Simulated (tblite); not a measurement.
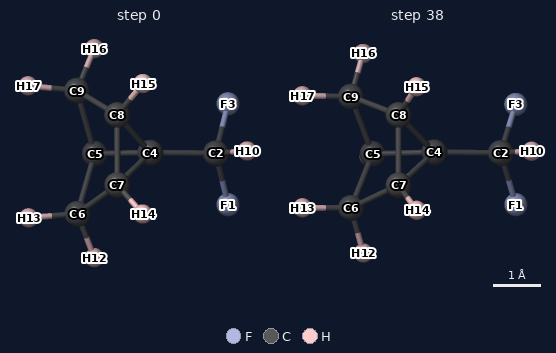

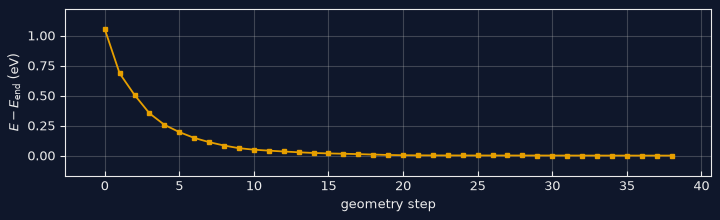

First and last geometry of a relaxation of C₇H₈F₂, with the history of the run. A ball-and-stick model, seen face on.

Theory: GFN2-xTB geometry optimisation, gas phase (tblite 0.8.0). 

> What do the curves and the structures tell?

It converged. The largest moves after the best rigid fit, 0.24 Å, are those of H atoms. By element the largest moves are H 0.24 Å, F 0.22 Å, C 0.16 Å. Some distances before and after: C–C 1.445 → 1.559 Å, C–C 1.597 → 1.536 Å, C–C 1.490 → 1.517 Å, C–C 1.482 → 1.505 Å. Bond angles that change, for instance: C–C–C 112.6° → 103.0°, C–C–H 119.5° → 127.9°, C–C–H 119.6° → 127.8°. The energy falls by 1.055 eV in 38 geometry steps. Cost: 0.23 s on 1 thread of Intel(R) Xeon(R) Platinum 8488C (shared host).

| step | E − E(0), eV |
| --- | --- |
| 0 | 0.0000 |
| 1 | -0.3696 |
| 2 | -0.5495 |
| 3 | -0.7027 |
| 4 | -0.7983 |
| 5 | -0.8590 |
| 6 | -0.9077 |
| 7 | -0.9427 |
| 8 | -0.9710 |
| 9 | -0.9931 |
| 10 | -1.0056 |
| 11 | -1.0137 |
| 13 | -1.0273 |
| 14 | -1.0329 |
| 16 | -1.0395 |
| 17 | -1.0425 |
| 19 | -1.0497 |
| 20 | -1.0519 |
| 22 | -1.0533 |
| 23 | -1.0535 |
| 25 | -1.0538 |
| 26 | -1.0539 |
| 28 | -1.0540 |
| 29 | -1.0541 |
| 31 | -1.0543 |
| 32 | -1.0545 |
| 34 | -1.0547 |
| 35 | -1.0547 |
| 37 | -1.0548 |
| 38 | -1.0548 |
